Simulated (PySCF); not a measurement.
**C9H17N: NMR shielding calculation**

The run: NMR shielding calculation of C9H17N (1-diethylamino-2-pentyne), SMILES CCC#CCN(CC)CC. Method and program: GIAO PBE0/6-31G* NMR shielding, non-relativistic, gas phase (PySCF 2.14.0).

The geometry comes from this level: GFN2-xTB. Figures and captions count atoms from 1; the log counts them from 0 in places.

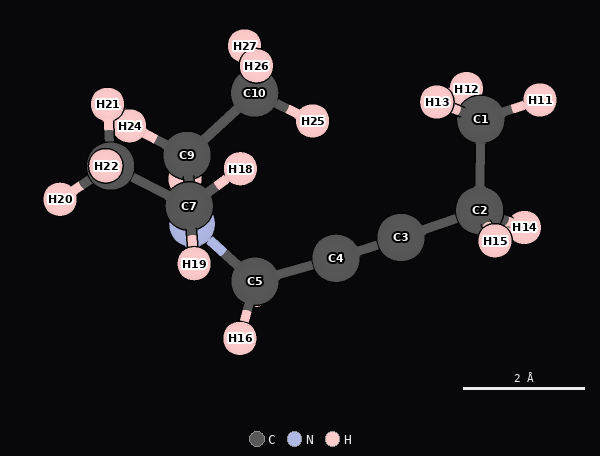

*The structure (ball-and-stick view, seen at a tilt; atoms are numbered from 1 in the order of the input).*

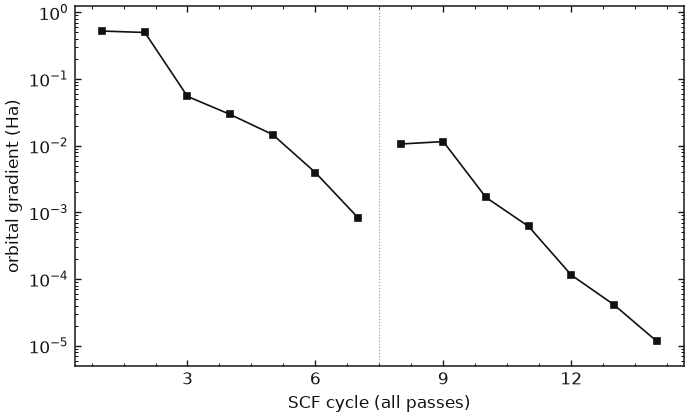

*Convergence of the self-consistent field: orbital gradient against the SCF cycle. The dotted line marks the change from a coarse to the final integration grid.*

The first 7 cycles use a coarse grid, the final grid takes over at cycle 8, and the field converges after 14 cycles in all.

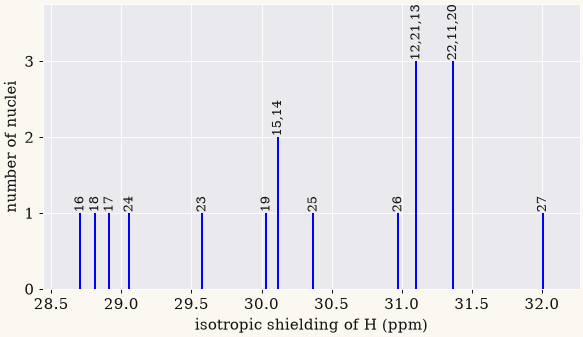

*Isotropic shieldings of the hydrogen nuclei in this fixed geometry, labelled by atom number; shielding grows to the right, so chemical shift grows to the left.*

The least shielded is H16 (28.7 ppm), the most shielded H27 (32.0 ppm).

These pictures come from the run below.

### Input
```
{"job": {"xc": "PBE0", "basis": "6-31G*", "kind": "nmr", "pop": false}, "charge": 0, "multiplicity": 1}
C      3.196583     0.863359     1.023102
C      3.087368     1.139246    -0.477157
C      1.723811     0.960172    -0.941248
C      0.586220     0.831690    -1.299062
C     -0.798939     0.601813    -1.697473
N     -1.577758    -0.237381    -0.800922
C     -0.968098    -1.538922    -0.590215
C     -1.944700    -2.546567     0.006543
C     -2.060409     0.436142     0.388068
C     -1.018854     0.797937     1.453283
H      4.223257     0.996140     1.357648
H      2.557333     1.543003     1.582826
H      2.887870    -0.156156     1.244342
H      3.404982     2.164513    -0.690775
H      3.743428     0.458837    -1.028757
H     -0.798501     0.120009    -2.684297
H     -1.311402     1.564981    -1.791705
H     -0.063132    -1.483348     0.037279
H     -0.656078    -1.898659    -1.575763
H     -2.880274    -2.528880    -0.546525
H     -2.151066    -2.331470     1.051631
H     -1.519455    -3.545454    -0.055849
H     -2.558040     1.352370     0.054249
H     -2.825699    -0.202568     0.836601
H     -0.251107     1.442501     1.033331
H     -0.541545    -0.095449     1.848471
H     -1.505689     1.318564     2.274537
```

The first line tells a small driver script what to run in PySCF; the rest is the geometry in Å.

Run as:
```bash
OMP_NUM_THREADS=1 python <driver script> task.json out
```

### What the program printed
```
coarse grid: 21376 points
cycle   1  E = -407.3729218736  dE =  1.062e+00  |g| = 5.238e-01  |ddm| = 4.633e+00
cycle   2  E = -407.3826466741  dE = -9.725e-03  |g| = 4.983e-01  |ddm| = 1.425e+00
cycle   3  E = -407.4483919700  dE = -6.575e-02  |g| = 5.485e-02  |ddm| = 7.449e-01
cycle   4  E = -407.4488946652  dE = -5.027e-04  |g| = 2.946e-02  |ddm| = 1.205e-01
cycle   5  E = -407.4490594957  dE = -1.648e-04  |g| = 1.467e-02  |ddm| = 4.076e-02
cycle   6  E = -407.4491082811  dE = -4.879e-05  |g| = 3.957e-03  |ddm| = 1.626e-02
cycle   7  E = -407.4491120661  dE = -3.785e-06  |g| = 8.323e-04  |ddm| = 5.182e-03
final grid: 203192 points
cycle   8  E = -407.3626557540  dE = -6.741e-05  |g| = 1.061e-02  |ddm| = 5.131e-02
cycle   9  E = -407.3626517112  dE =  4.043e-06  |g| = 1.153e-02  |ddm| = 2.526e-02
cycle  10  E = -407.3626856514  dE = -3.394e-05  |g| = 1.680e-03  |ddm| = 1.384e-02
cycle  11  E = -407.3626862746  dE = -6.232e-07  |g| = 6.172e-04  |ddm| = 1.990e-03
cycle  12  E = -407.3626863660  dE = -9.141e-08  |g| = 1.154e-04  |ddm| = 6.805e-04
cycle  13  E = -407.3626863692  dE = -3.157e-09  |g| = 4.138e-05  |ddm| = 1.941e-04
cycle  14  E = -407.3626863696  dE = -3.596e-10  |g| = 1.180e-05  |ddm| = 6.223e-05
converged SCF energy = -407.3626863696

GIAO shielding tensors (ppm)
atom      isotropic    diamagn.    paramagn.     s11        s22        s33       span
  0 C      180.518     249.435     -68.916    170.205    177.274    194.075     23.870
  1 C      181.464     248.411     -66.947    172.245    181.948    190.199     17.954
  2 C      114.461     263.349    -148.888     36.737     48.492    258.154    221.418
  3 C      121.116     271.309    -150.194     40.581     55.431    267.335    226.754
  4 C      149.698     246.014     -96.316    130.229    135.133    183.732     53.503
  5 N      228.295     317.861     -89.566    194.531    229.874    260.480     65.949
  6 C      153.687     246.783     -93.096    132.751    149.392    178.919     46.168
  7 C      181.692     248.139     -66.446    167.206    182.158    195.714     28.508
  8 C      150.034     241.463     -91.429    125.860    145.805    178.437     52.577
  9 C      186.616     252.043     -65.427    175.484    189.547    194.816     19.332
 10 H       31.368      29.652       1.715     26.782     28.792     38.528     11.746
 11 H       31.069      31.292      -0.224     27.436     30.325     35.445      8.010
 12 H       31.135      31.903      -0.767     27.534     30.229     35.643      8.110
 13 H       30.127      28.238       1.889     25.011     29.022     36.348     11.336
 14 H       30.104      29.256       0.848     25.097     29.058     36.157     11.060
 15 H       28.706      30.218      -1.512     22.954     28.745     34.420     11.466
 16 H       28.914      30.423      -1.508     24.181     28.487     34.075      9.895
 17 H       28.812      33.458      -4.647     24.415     29.686     32.335      7.920
 18 H       30.034      32.929      -2.896     24.545     30.602     34.955     10.410
 19 H       31.372      30.013       1.359     27.323     29.197     37.598     10.275
 20 H       31.103      31.149      -0.046     26.463     30.968     35.878      9.414
 21 H       31.353      29.876       1.477     27.027     28.841     38.192     11.165
 22 H       29.576      30.943      -1.367     24.470     29.187     35.072     10.602
 23 H       29.056      31.401      -2.345     24.052     29.239     33.876      9.824
 24 H       30.369      33.613      -3.243     24.356     30.342     36.410     12.054
 25 H       30.974      33.595      -2.621     27.551     30.769     34.602      7.051
 26 H       32.005      31.813       0.192     27.667     29.400     38.948     11.280
```

### Summary

```csv
quantity,value
outcome,converged
total energy,−407.362686 hartree
HOMO,−5.75 eV
LUMO,1.67 eV
dipole moment,0.93 D
"isotropic shielding, C",114.5 to 186.6 ppm
"isotropic shielding, N",228.3 ppm
"isotropic shielding, H",28.7 to 32.0 ppm
hardware,"1 CPU thread, shared host"
wall time,54 s
peak memory,0.89 GiB
```

Hardware used: one thread of Arm Neoverse N1. The machine was shared with other jobs.
